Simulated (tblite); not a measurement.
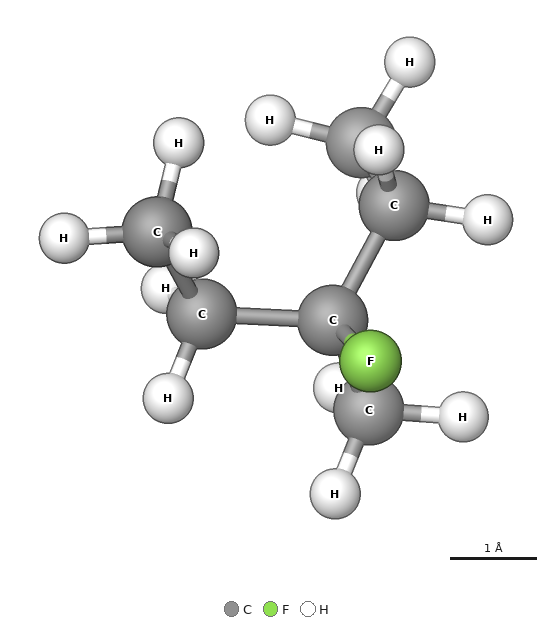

Figure 1. The input geometry (ball-and-stick view, seen at a tilt). Bond lengths as drawn: C–C 1.52 to 1.55 Å, C–F 1.37 Å and C–H 1.09 to 1.11 Å.

## C$_{6}$H$_{13}$F: geometry relaxation

- system: C$_{6}$H$_{13}$F
- method: GFN2-xTB geometry optimisation, gas phase (tblite 0.8.0)

## The program's output
```
step      E/eV     max force
  0    -659.09176    1.283
  1    -659.13385    0.254
  2    -659.13944    0.193
  3    -659.14282    0.155
  4    -659.14673    0.179
  5    -659.14929    0.106
  6    -659.15033    0.065
  7    -659.15077    0.047
  8    -659.15108    0.040
  9    -659.15131    0.034
 10    -659.15131    0.034
 11    -659.15140    0.025
 12    -659.15154    0.020
 13    -659.15160    0.023
 14    -659.15176    0.027
 15    -659.15189    0.029
 16    -659.15202    0.027
 17    -659.15211    0.020
 18    -659.15218    0.019
 19    -659.15224    0.023
 20    -659.15231    0.028
 21    -659.15237    0.022
 22    -659.15241    0.012
 23    -659.15243    0.012
 24    -659.15246    0.014
 25    -659.15251    0.021
 26    -659.15256    0.021
 27    -659.15260    0.015
 28    -659.15263    0.013
 29    -659.15266    0.011
 30    -659.15268    0.011
 31    -659.15270    0.008
 32    -659.15271    0.007
 33    -659.15272    0.008
 34    -659.15274    0.010
 35    -659.15275    0.010
 36    -659.15277    0.010
 37    -659.15279    0.011
 38    -659.15282    0.013
 39    -659.15284    0.011
 40    -659.15285    0.008
 41    -659.15287    0.009
 42    -659.15288    0.012
 43    -659.15290    0.016
 44    -659.15293    0.013
 45    -659.15294    0.007
 46    -659.15295    0.006
 47    -659.15296    0.009
 48    -659.15297    0.012
 49    -659.15299    0.010
 50    -659.15300    0.007
 51    -659.15301    0.006
 52    -659.15302    0.009
 53    -659.15303    0.010
 54    -659.15303    0.007
 55    -659.15304    0.006
 56    -659.15305    0.006
 57    -659.15305    0.009
 58    -659.15306    0.006
 59    -659.15306    0.005
 60    -659.15307    0.005
 61    -659.15307    0.005
 62    -659.15307    0.004
 63    -659.15308    0.003
```

## Trajectory as extended XYZ (Å, eV, eV/Å), 11 of the 12 frames kept, from step=0 to step=63
```
20
Properties=species:S:1:pos:R:3:forces:R:3 step=0 energy=-659.09176
C     2.1461   -0.6440    0.1378   -0.2250  -0.0730   0.1660
C     1.1222    0.1569   -0.6887    0.5180  -0.5570   0.3270
C    -0.0005    0.7572    0.1619   -0.9210  -0.1320  -0.8840
C    -0.9240    1.6093   -0.7425   -0.2730   0.1600   0.4570
F     0.5657    1.6295    1.0566    0.3660   0.3910   0.4840
C    -0.8148   -0.2527    0.9908    0.1570   0.0250   0.6100
C    -1.4934   -1.3509    0.1953   -0.1280  -0.4650   0.0500
H     2.9785   -0.9474   -0.4936   -0.0310   0.0330   0.0020
H     1.6961   -1.5491    0.5622    0.0940   0.2380  -0.1260
H     2.5393   -0.0397    0.9615   -0.1290  -0.0810  -0.2130
H     0.7209   -0.4875   -1.4753   -0.1320   0.1250   0.1420
H     1.6692    0.9634   -1.1708   -0.0780   0.2250  -0.0510
H    -1.7236    2.0699   -0.1328    0.3900  -0.2580  -0.2630
H    -0.3546    2.4182   -1.1995    0.0220  -0.1050   0.0410
H    -1.3853    1.0173   -1.5286    0.1080  -0.0380   0.0970
H    -1.5714    0.2908    1.5851    0.1970   0.0130  -0.3930
H    -0.1530   -0.7009    1.7503   -0.0100   0.0750  -0.3250
H    -0.7714   -1.9727   -0.3450   -0.1490   0.2260   0.0910
H    -2.2134   -0.9434   -0.5116    0.0750  -0.0280   0.0050
H    -2.0378   -2.0137    0.8838    0.1480   0.2260  -0.2180
20
Properties=species:S:1:pos:R:3:forces:R:3 step=5 energy=-659.14929
C     2.1409   -0.6494    0.1427   -0.0480   0.0320  -0.0130
C     1.1295    0.1462   -0.6751   -0.0590   0.0240  -0.0440
C    -0.0195    0.7517    0.1458    0.0890   0.0210   0.0540
C    -0.9275    1.6083   -0.7348    0.0300  -0.0350   0.0340
F     0.5742    1.6339    1.0646   -0.0290  -0.0240   0.0080
C    -0.8099   -0.2551    0.9940    0.0390   0.0450   0.0060
C    -1.4957   -1.3571    0.2015    0.0070  -0.0150  -0.0400
H     2.9730   -0.9444   -0.4909    0.0160  -0.0140  -0.0200
H     1.6953   -1.5467    0.5605   -0.0170  -0.0420   0.0180
H     2.5282   -0.0392    0.9525    0.0030   0.0280   0.0640
H     0.7077   -0.4806   -1.4597   -0.0540  -0.0380  -0.0210
H     1.6510    0.9735   -1.1624   -0.0100   0.0240   0.0200
H    -1.7132    2.0588   -0.1346   -0.0230  -0.0020   0.0330
H    -0.3497    2.4065   -1.1921    0.0460   0.0220  -0.0120
H    -1.3769    1.0115   -1.5193   -0.0170  -0.0630  -0.0410
H    -1.5631    0.3055    1.5519    0.0080   0.0350   0.0160
H    -0.1313   -0.6974    1.7261    0.0180   0.0270  -0.0290
H    -0.7746   -1.9579   -0.3426    0.0550  -0.0480  -0.0230
H    -2.2049   -0.9465   -0.5100   -0.0470   0.0340  -0.0320
H    -2.0386   -2.0109    0.8789   -0.0060  -0.0110   0.0220
20
Properties=species:S:1:pos:R:3:forces:R:3 step=11 energy=-659.15140
C     2.1376   -0.6482    0.1431   -0.0080   0.0000  -0.0010
C     1.1260    0.1465   -0.6772   -0.0020   0.0010   0.0050
C    -0.0165    0.7529    0.1477   -0.0050   0.0020  -0.0020
C    -0.9258    1.6061   -0.7339    0.0040   0.0020   0.0010
F     0.5739    1.6329    1.0682    0.0010  -0.0050   0.0030
C    -0.8078   -0.2533    0.9922    0.0020  -0.0010  -0.0020
C    -1.4943   -1.3572    0.1982    0.0090   0.0100  -0.0030
H     2.9711   -0.9441   -0.4905   -0.0070   0.0060   0.0080
H     1.6939   -1.5484    0.5610   -0.0070   0.0070  -0.0050
H     2.5244   -0.0379    0.9560   -0.0230  -0.0060  -0.0010
H     0.6990   -0.4826   -1.4592   -0.0100   0.0120   0.0080
H     1.6469    0.9768   -1.1603   -0.0030  -0.0130  -0.0160
H    -1.7127    2.0555   -0.1323    0.0030  -0.0080  -0.0060
H    -0.3458    2.4045   -1.1912   -0.0030  -0.0040  -0.0050
H    -1.3748    1.0052   -1.5187    0.0160  -0.0080   0.0120
H    -1.5595    0.3111    1.5498    0.0150  -0.0080   0.0150
H    -0.1255   -0.6941    1.7210   -0.0030   0.0040   0.0030
H    -0.7707   -1.9604   -0.3441   -0.0080   0.0020   0.0000
H    -2.2067   -0.9446   -0.5118    0.0120  -0.0050  -0.0020
H    -2.0374   -2.0099    0.8788    0.0170   0.0120  -0.0130
20
Properties=species:S:1:pos:R:3:forces:R:3 step=17 energy=-659.15211
C     2.1323   -0.6481    0.1431    0.0020  -0.0030   0.0040
C     1.1234    0.1473   -0.6783    0.0030  -0.0060   0.0010
C    -0.0146    0.7558    0.1500   -0.0080   0.0000  -0.0040
C    -0.9239    1.6059   -0.7332   -0.0060   0.0020  -0.0030
F     0.5760    1.6330    1.0718    0.0120   0.0130  -0.0030
C    -0.8047   -0.2522    0.9932   -0.0020  -0.0100   0.0000
C    -1.4902   -1.3545    0.1958    0.0010  -0.0030   0.0060
H     2.9691   -0.9413   -0.4870   -0.0030   0.0010   0.0120
H     1.6870   -1.5487    0.5585   -0.0020   0.0010  -0.0120
H     2.5124   -0.0383    0.9593   -0.0070  -0.0050  -0.0020
H     0.6902   -0.4804   -1.4575   -0.0070  -0.0090   0.0040
H     1.6456    0.9726   -1.1681   -0.0030   0.0050   0.0050
H    -1.7136    2.0533   -0.1342   -0.0010   0.0020  -0.0080
H    -0.3460    2.4040   -1.1941   -0.0070  -0.0060   0.0080
H    -1.3676    0.9982   -1.5156    0.0010   0.0060   0.0040
H    -1.5543    0.3086    1.5572   -0.0030   0.0010  -0.0160
H    -0.1233   -0.6940    1.7219    0.0160  -0.0090  -0.0090
H    -0.7685   -1.9599   -0.3469    0.0080   0.0160   0.0070
H    -2.2024   -0.9435   -0.5156    0.0120   0.0050   0.0120
H    -2.0321   -2.0071    0.8765   -0.0050  -0.0020  -0.0060
20
Properties=species:S:1:pos:R:3:forces:R:3 step=22 energy=-659.15241
C     2.1290   -0.6486    0.1436    0.0000  -0.0030   0.0010
C     1.1216    0.1470   -0.6789   -0.0010  -0.0010   0.0000
C    -0.0142    0.7571    0.1509    0.0000   0.0000  -0.0040
C    -0.9242    1.6056   -0.7325   -0.0040   0.0010  -0.0020
F     0.5791    1.6354    1.0707   -0.0040  -0.0030  -0.0090
C    -0.8021   -0.2524    0.9943    0.0020   0.0060   0.0020
C    -1.4874   -1.3536    0.1962    0.0030   0.0030  -0.0030
H     2.9687   -0.9402   -0.4827    0.0050   0.0010  -0.0020
H     1.6826   -1.5503    0.5543   -0.0010  -0.0080   0.0000
H     2.5050   -0.0396    0.9620   -0.0030  -0.0050   0.0080
H     0.6849   -0.4820   -1.4552    0.0060  -0.0010  -0.0020
H     1.6438    0.9714   -1.1701   -0.0020  -0.0020   0.0000
H    -1.7156    2.0535   -0.1366   -0.0050  -0.0010   0.0040
H    -0.3471    2.4035   -1.1937    0.0020   0.0050   0.0010
H    -1.3651    0.9959   -1.5144   -0.0090   0.0030  -0.0070
H    -1.5527    0.3077    1.5569    0.0030   0.0000   0.0120
H    -0.1179   -0.6960    1.7195   -0.0010   0.0070   0.0050
H    -0.7641   -1.9560   -0.3466    0.0050  -0.0060   0.0010
H    -2.1979   -0.9405   -0.5148   -0.0020   0.0060  -0.0030
H    -2.0316   -2.0073    0.8741    0.0050  -0.0020  -0.0020
20
Properties=species:S:1:pos:R:3:forces:R:3 step=34 energy=-659.15274
C     2.1242   -0.6527    0.1452    0.0030  -0.0030   0.0020
C     1.1197    0.1446   -0.6798    0.0050  -0.0010  -0.0020
C    -0.0154    0.7583    0.1485   -0.0030   0.0010  -0.0010
C    -0.9278    1.6060   -0.7339   -0.0020   0.0020  -0.0030
F     0.5796    1.6402    1.0632    0.0060   0.0060   0.0060
C    -0.7984   -0.2501    0.9971   -0.0070  -0.0060  -0.0050
C    -1.4819   -1.3511    0.1969   -0.0020  -0.0030  -0.0040
H     2.9704   -0.9358   -0.4767   -0.0010   0.0020   0.0020
H     1.6790   -1.5599    0.5458    0.0000   0.0000  -0.0050
H     2.4912   -0.0486    0.9715   -0.0030  -0.0040   0.0000
H     0.6844   -0.4846   -1.4565   -0.0040  -0.0010  -0.0040
H     1.6438    0.9672   -1.1716    0.0040   0.0060   0.0020
H    -1.7198    2.0506   -0.1359    0.0010  -0.0030  -0.0020
H    -0.3515    2.4066   -1.1919   -0.0030   0.0000   0.0030
H    -1.3687    0.9998   -1.5189    0.0010  -0.0020   0.0040
H    -1.5482    0.3074    1.5635    0.0010   0.0040  -0.0040
H    -0.1111   -0.6920    1.7205   -0.0010   0.0030  -0.0020
H    -0.7570   -1.9516   -0.3462    0.0010  -0.0040   0.0070
H    -2.1904   -0.9364   -0.5154   -0.0040   0.0010   0.0060
H    -2.0271   -2.0073    0.8715    0.0050   0.0030   0.0000
20
Properties=species:S:1:pos:R:3:forces:R:3 step=40 energy=-659.15285
C     2.1221   -0.6557    0.1451    0.0000   0.0000  -0.0010
C     1.1207    0.1449   -0.6808    0.0000   0.0030   0.0010
C    -0.0144    0.7598    0.1469    0.0000   0.0010  -0.0010
C    -0.9289    1.6062   -0.7343   -0.0010   0.0020  -0.0010
F     0.5806    1.6429    1.0610    0.0010  -0.0060  -0.0020
C    -0.7975   -0.2483    0.9957    0.0030   0.0030   0.0040
C    -1.4804   -1.3510    0.1977    0.0000   0.0000   0.0050
H     2.9725   -0.9322   -0.4738    0.0040  -0.0010   0.0010
H     1.6778   -1.5667    0.5376   -0.0050   0.0000  -0.0040
H     2.4825   -0.0553    0.9769    0.0010  -0.0040   0.0030
H     0.6840   -0.4820   -1.4588    0.0060   0.0050  -0.0020
H     1.6489    0.9668   -1.1696   -0.0070   0.0040  -0.0010
H    -1.7216    2.0468   -0.1345   -0.0040   0.0020  -0.0020
H    -0.3561    2.4099   -1.1909    0.0040   0.0000  -0.0020
H    -1.3688    0.9999   -1.5195    0.0020  -0.0030  -0.0010
H    -1.5472    0.3100    1.5612   -0.0030   0.0020   0.0000
H    -0.1101   -0.6890    1.7194    0.0020  -0.0010   0.0050
H    -0.7545   -1.9524   -0.3431   -0.0050  -0.0010  -0.0040
H    -2.1907   -0.9381   -0.5139    0.0030  -0.0030  -0.0030
H    -2.0239   -2.0059    0.8746   -0.0010  -0.0030   0.0040
20
Properties=species:S:1:pos:R:3:forces:R:3 step=45 energy=-659.15294
C     2.1207   -0.6576    0.1445   -0.0010   0.0000  -0.0010
C     1.1215    0.1462   -0.6816    0.0010   0.0010   0.0000
C    -0.0138    0.7608    0.1460   -0.0010  -0.0030   0.0020
C    -0.9296    1.6067   -0.7347    0.0020  -0.0030   0.0000
F     0.5825    1.6434    1.0596   -0.0030   0.0020   0.0010
C    -0.7966   -0.2467    0.9958   -0.0020  -0.0050  -0.0010
C    -1.4793   -1.3512    0.1998    0.0000  -0.0030  -0.0010
H     2.9751   -0.9301   -0.4708   -0.0030   0.0020  -0.0030
H     1.6750   -1.5713    0.5293   -0.0040   0.0010  -0.0040
H     2.4765   -0.0624    0.9820   -0.0020   0.0010  -0.0010
H     0.6859   -0.4786   -1.4619    0.0020   0.0000  -0.0010
H     1.6497    0.9692   -1.1684    0.0020   0.0030   0.0020
H    -1.7243    2.0449   -0.1354    0.0040   0.0020  -0.0030
H    -0.3581    2.4118   -1.1907    0.0000  -0.0040  -0.0010
H    -1.3678    0.9991   -1.5201    0.0030   0.0020  -0.0030
H    -1.5471    0.3127    1.5597    0.0030  -0.0050   0.0020
H    -0.1091   -0.6862    1.7203   -0.0030   0.0030   0.0030
H    -0.7548   -1.9537   -0.3417    0.0060   0.0020   0.0030
H    -2.1898   -0.9406   -0.5129   -0.0020   0.0020   0.0050
H    -2.0216   -2.0057    0.8783   -0.0020   0.0030   0.0000
20
Properties=species:S:1:pos:R:3:forces:R:3 step=51 energy=-659.15301
C     2.1190   -0.6588    0.1434    0.0010  -0.0020   0.0010
C     1.1222    0.1479   -0.6823    0.0010  -0.0010   0.0010
C    -0.0137    0.7607    0.1456   -0.0050   0.0010   0.0010
C    -0.9294    1.6059   -0.7355   -0.0020   0.0030  -0.0050
F     0.5820    1.6438    1.0590    0.0000   0.0050   0.0030
C    -0.7959   -0.2464    0.9963   -0.0040  -0.0020   0.0030
C    -1.4784   -1.3520    0.2017   -0.0010   0.0010   0.0020
H     2.9756   -0.9278   -0.4703   -0.0020   0.0000  -0.0010
H     1.6713   -1.5744    0.5214    0.0020  -0.0010   0.0000
H     2.4712   -0.0677    0.9852   -0.0010  -0.0010  -0.0020
H     0.6885   -0.4751   -1.4649   -0.0040   0.0020  -0.0030
H     1.6511    0.9724   -1.1660    0.0030   0.0020   0.0030
H    -1.7247    2.0442   -0.1373    0.0000  -0.0020  -0.0010
H    -0.3583    2.4115   -1.1910    0.0060  -0.0010  -0.0010
H    -1.3658    0.9987   -1.5220   -0.0020  -0.0020  -0.0010
H    -1.5468    0.3129    1.5596   -0.0030   0.0030   0.0010
H    -0.1091   -0.6837    1.7226    0.0040  -0.0040  -0.0020
H    -0.7531   -1.9540   -0.3394   -0.0040   0.0010   0.0030
H    -2.1900   -0.9419   -0.5103    0.0050   0.0000   0.0010
H    -2.0209   -2.0053    0.8812    0.0050  -0.0020  -0.0020
20
Properties=species:S:1:pos:R:3:forces:R:3 step=57 energy=-659.15305
C     2.1175   -0.6604    0.1423   -0.0020   0.0000  -0.0010
C     1.1223    0.1493   -0.6822   -0.0020   0.0010   0.0010
C    -0.0144    0.7610    0.1458    0.0030   0.0030  -0.0020
C    -0.9291    1.6055   -0.7371   -0.0010  -0.0010   0.0010
F     0.5804    1.6455    1.0589   -0.0030  -0.0030  -0.0020
C    -0.7962   -0.2461    0.9974    0.0060   0.0060  -0.0010
C    -1.4779   -1.3524    0.2037    0.0020   0.0020   0.0000
H     2.9753   -0.9263   -0.4709    0.0000  -0.0020   0.0000
H     1.6696   -1.5776    0.5159    0.0020  -0.0020   0.0010
H     2.4673   -0.0718    0.9868    0.0030  -0.0020   0.0010
H     0.6889   -0.4705   -1.4677   -0.0010   0.0030   0.0020
H     1.6531    0.9748   -1.1622   -0.0030  -0.0010   0.0040
H    -1.7251    2.0438   -0.1398   -0.0020   0.0040  -0.0020
H    -0.3564    2.4105   -1.1917   -0.0020  -0.0010  -0.0010
H    -1.3647    0.9979   -1.5238    0.0000  -0.0010  -0.0010
H    -1.5471    0.3137    1.5604    0.0020  -0.0020   0.0010
H    -0.1082   -0.6829    1.7231    0.0000   0.0000   0.0010
H    -0.7523   -1.9542   -0.3370    0.0030  -0.0010  -0.0030
H    -2.1892   -0.9427   -0.5084   -0.0040  -0.0020  -0.0020
H    -2.0191   -2.0064    0.8834   -0.0020  -0.0010   0.0010
20
Properties=species:S:1:pos:R:3:forces:R:3 step=63 energy=-659.15308
C     2.1166   -0.6617    0.1418    0.0000   0.0000   0.0000
C     1.1221    0.1501   -0.6815    0.0010   0.0010   0.0010
C    -0.0148    0.7617    0.1459    0.0000   0.0000   0.0010
C    -0.9295    1.6054   -0.7379    0.0010   0.0000   0.0000
F     0.5793    1.6466    1.0589    0.0000   0.0010   0.0000
C    -0.7956   -0.2455    0.9978   -0.0020  -0.0010   0.0000
C    -1.4771   -1.3525    0.2044    0.0000   0.0000  -0.0010
H     2.9750   -0.9263   -0.4712   -0.0010  -0.0010  -0.0020
H     1.6693   -1.5800    0.5136   -0.0020   0.0000  -0.0010
H     2.4663   -0.0750    0.9878    0.0010  -0.0010   0.0010
H     0.6884   -0.4674   -1.4687    0.0020  -0.0010   0.0020
H     1.6538    0.9763   -1.1592    0.0010   0.0000  -0.0010
H    -1.7259    2.0447   -0.1420    0.0000  -0.0010  -0.0010
H    -0.3562    2.4098   -1.1928   -0.0020   0.0010  -0.0020
H    -1.3643    0.9971   -1.5246   -0.0010   0.0000   0.0020
H    -1.5464    0.3137    1.5613   -0.0010   0.0000   0.0000
H    -0.1073   -0.6821    1.7233    0.0000   0.0000  -0.0020
H    -0.7514   -1.9540   -0.3365    0.0000   0.0010   0.0000
H    -2.1893   -0.9439   -0.5078    0.0010   0.0020   0.0000
H    -2.0182   -2.0064    0.8843    0.0020   0.0000   0.0010
```

This output came from the following input.

## The input
```
{"job": {"xc": "GFN2-xTB", "basis": "xTB", "kind": "relax"}, "charge": 0, "multiplicity": 1}
C      2.146100    -0.644000     0.137800
C      1.122200     0.156900    -0.688700
C     -0.000500     0.757200     0.161900
C     -0.924000     1.609300    -0.742500
F      0.565700     1.629500     1.056600
C     -0.814800    -0.252700     0.990800
C     -1.493400    -1.350900     0.195300
H      2.978500    -0.947400    -0.493600
H      1.696100    -1.549100     0.562200
H      2.539300    -0.039700     0.961500
H      0.720900    -0.487500    -1.475300
H      1.669200     0.963400    -1.170800
H     -1.723600     2.069900    -0.132800
H     -0.354600     2.418200    -1.199500
H     -1.385300     1.017300    -1.528600
H     -1.571400     0.290800     1.585100
H     -0.153000    -0.700900     1.750300
H     -0.771400    -1.972700    -0.345000
H     -2.213400    -0.943400    -0.511600
H     -2.037800    -2.013700     0.883800
```

The first line tells a small driver script what to run in tblite; the rest is the geometry in Å.

Command:
```bash
OMP_NUM_THREADS=1 python <driver script> task.json out
```

## Key numbers

| quantity | value |
| --- | --- |
| outcome | converged |
| total energy | −659.1531 eV |
| hardware | 1 CPU thread, shared host |
| wall time | 0.56 s |
| peak memory | 0.18 GiB |

Hardware used: one thread of Arm Neoverse N1. The machine was shared with other jobs.
